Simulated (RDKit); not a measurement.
**Run report: C2H3ClFSi (charge −1), property calculation**

System: C2H3ClFSi, charge −1, SMILES C=C[Si-](F)Cl.
Method: EHT (RDKit 2026.09.1).

The geometry comes from this level: GFN2-xTB.

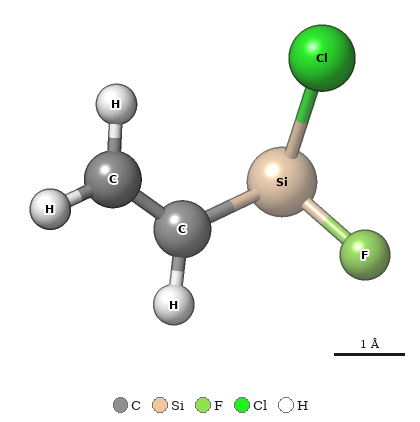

Fig. 1: The structure (ball-and-stick view, seen at a tilt). Bond lengths as drawn: Cl–Si 2.26 Å, C–C 1.33 Å, C–H 1.08 to 1.09 Å, C–Si 1.89 Å and F–Si 1.69 Å.

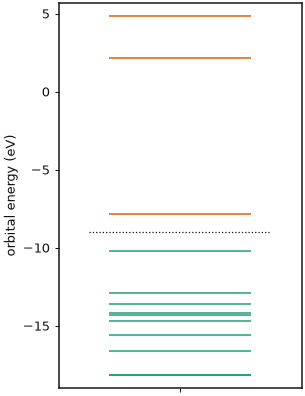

Fig. 2: Orbital energies near the frontier; the dotted line parts filled from empty levels, and levels within 0.02 eV of each other stand side by side. Highest filled −10.19 eV, lowest empty −7.81 eV, 2.38 eV apart.

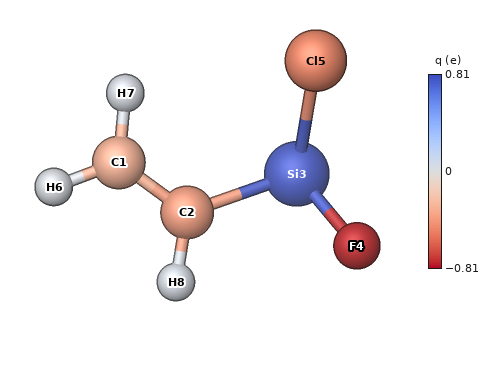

Fig. 3: Mulliken charges, as the colour of each atom (ball-and-stick view, seen at a tilt; atoms are numbered from 1 in the order of the input). By element: C −0.39 to −0.29, Si +0.77, F −0.75, Cl −0.45 and H +0.03 to +0.04 e.

The input and output of the run follow.

### The input (job.py)
```python
# eht eht with RDKit
import json
import numpy as np
from rdkit import Chem
from rdkit.Chem import AllChem
from rdkit.Chem import rdDetermineBonds
from rdkit.Chem import rdEHTTools

molecule = Chem.MolFromXYZFile("mol.xyz")
symbols = [a.GetSymbol() for a in molecule.GetAtoms()]
start = molecule.GetConformer().GetPositions().copy()

molecule.GetAtomWithIdx(0).SetFormalCharge(-1)  # sets the electron count
ok, res = rdEHTTools.RunMol(molecule, keepOverlapAndHamiltonianMatrices=True)
if not ok:
    raise RuntimeError("the extended Hueckel run failed")
eps = np.array(res.GetOrbitalEnergies())
nel = res.numElectrons
homo = (nel + 1) // 2 - 1
print(f"{res.numOrbitals} orbitals, {nel} valence electrons, sum of one-electron energies {res.totalEnergy:.4f} eV")
for i in range(max(0, homo - 3), min(len(eps), homo + 6)):
    print(f"{i + 1:4d} {eps[i]:10.4f} eV", "(HOMO)" if i == homo else "(LUMO)" if i == homo + 1 else "")
q = np.array(res.GetAtomicCharges())
print("Mulliken charges:", " ".join(f"{a}{i + 1}={c:+.3f}" for i, (a, c) in enumerate(zip(symbols, q))))
op = res.GetReducedOverlapPopulationMatrix()
pairs = [(k, i, op[i * (i + 1) // 2 + k]) for i in range(len(symbols)) for k in range(i) if abs(op[i * (i + 1) // 2 + k]) > 0.1]
print("reduced overlap populations above 0.1")
for k, i, p in pairs:
    print(f"  {symbols[k]}{k + 1}-{symbols[i]}{i + 1} {p:7.3f}")
json.dump(dict(symbols=symbols, start=start.tolist(), energy=res.totalEnergy * 23.060548, homo=eps[homo], lumo=eps[homo + 1] if homo + 1 < len(eps) else None, orbital_energies=eps.round(4).tolist(), charges_mulliken=q.tolist(), bond_orders=[[k + 1, i + 1, round(p, 4)] for k, i, p in pairs], nel=nel), open("results.json", "w"))
```

### File mol.xyz
```
8

C      0.415330     1.200260     0.414760
C     -0.294380     0.088130     0.543630
Si    -0.964700    -0.953790    -0.885870
F     -0.816060    -2.465290    -0.137310
Cl     0.898890    -1.102110    -2.162180
H      0.636480     1.877910     1.236080
H      0.850410     1.472710    -0.535740
H     -0.725970    -0.117840     1.526620
```

Launch command:
```bash
python job.py
```

### What the program printed
```
23 orbitals, 30 valence electrons, sum of one-electron energies -565.7936 eV
  12   -14.1481 eV
  13   -13.5924 eV
  14   -12.8885 eV
  15   -10.1919 eV (HOMO)
  16    -7.8132 eV (LUMO)
  17     2.1659 eV
  18     4.8719 eV
  19     6.5892 eV
  20    10.8545 eV
Mulliken charges: C1=-0.292 C2=-0.392 Si3=+0.773 F4=-0.746 Cl5=-0.451 H6=+0.030 H7=+0.034 H8=+0.044
reduced overlap populations above 0.1
  C1-C2   1.243
  C1-Si3  -0.103
  C2-Si3   0.771
  Si3-F4   0.319
  Si3-Cl5   0.553
  C1-H6   0.787
  C1-H7   0.802
  C2-H8   0.786
```

### Summary

```tsv
quantity	value
outcome	converged
total energy	−20.792530 hartree
HOMO	−10.19 eV
LUMO	−7.81 eV
hardware	1 thread of Intel Xeon (Sapphire Rapids), 16 GiB of memory available, shared host
peak memory	0.072 GiB
```

Cost: the RDKit run behind this (8 atoms in its input) needed 0.2 s of wall time on one thread of Intel Xeon Platinum 8488C (Sapphire Rapids). The machine was shared, so the time is rough.
